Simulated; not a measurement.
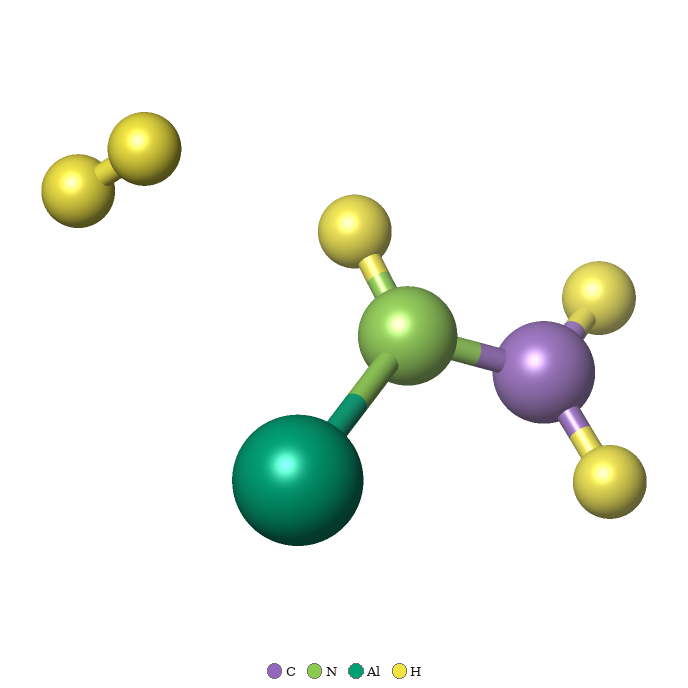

Figure made from data computed with an electronic-structure code.

The picture shows a molecular structure as a ball-and-stick model. Every bond is drawn as one stick, whatever its order.

The species has charge +1 and is a spin singlet.

What does the picture show?

Formula CH5AlN(+). Judged by distances it falls into 2 fragments: CH3AlN, H2. Coordination: 1 C trigonal planar; 1 N trigonal planar.

Run time: the PBE0-D4/def2-TZVP run behind this (8 atoms in its input) took 2.2 min on 2 threads of Arm Neoverse V1. The host was shared with other jobs. The program was a development build.
